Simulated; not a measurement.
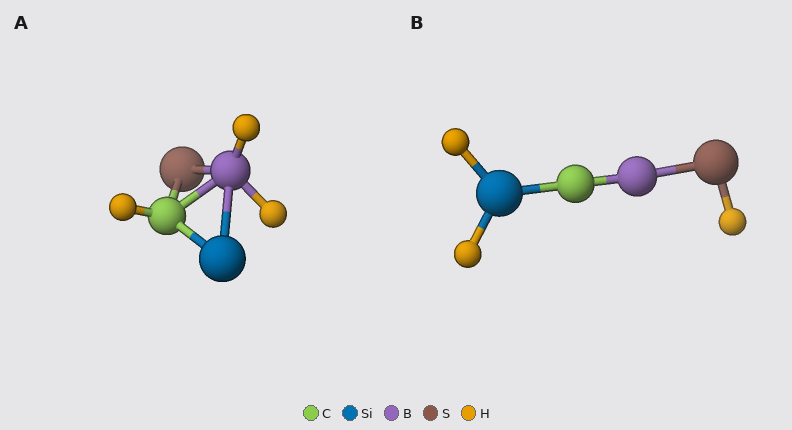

2 stationary structures of one formula. Geometries: PBE0-D4/def2-TZVP. Electronic energies: RHF-CCSD(T) (frozen core)/def2-TZVPP, without zero-point energy. No frequency run is at hand to confirm each as a minimum. Each is one conformer, not always the lowest.

Which structure is the most stable?

Answer. A is lowest (C1); B lies 44.9 kJ/mol above it.

Give E(B) − E(A) in kJ/mol at these levels too: RHF-CCSD(T) (frozen core)/def2-TZVPP; PBE-D4/def2-TZVPP; PBE0-D4/def2-TZVPP; PBE0-D4/def2-TZVP; B3LYP-D4/def2-TZVPP; r2SCAN-D4/def2-TZVPP; ωB97M-V/def2-TZVPP.

```json
{"level": "RHF-CCSD(T) (frozen core)/def2-TZVPP", "E(B) − E(A) (kJ/mol)": "+44.9"}
{"level": "PBE-D4/def2-TZVPP", "E(B) − E(A) (kJ/mol)": "+63.1"}
{"level": "PBE0-D4/def2-TZVPP", "E(B) − E(A) (kJ/mol)": "+65.2"}
{"level": "PBE0-D4/def2-TZVP", "E(B) − E(A) (kJ/mol)": "+65.3"}
{"level": "B3LYP-D4/def2-TZVPP", "E(B) − E(A) (kJ/mol)": "+23.0"}
{"level": "r2SCAN-D4/def2-TZVPP", "E(B) − E(A) (kJ/mol)": "+44.4"}
{"level": "ωB97M-V/def2-TZVPP", "E(B) − E(A) (kJ/mol)": "+56.9"}
```

Time and hardware: 14 timed runs behind this (inputs of 7 atoms) took 1.4 to 62 s of wall time each (median 2.7 s), on 2 threads of Intel Xeon Platinum 8488C. The hosts were shared, and the program was a development build.
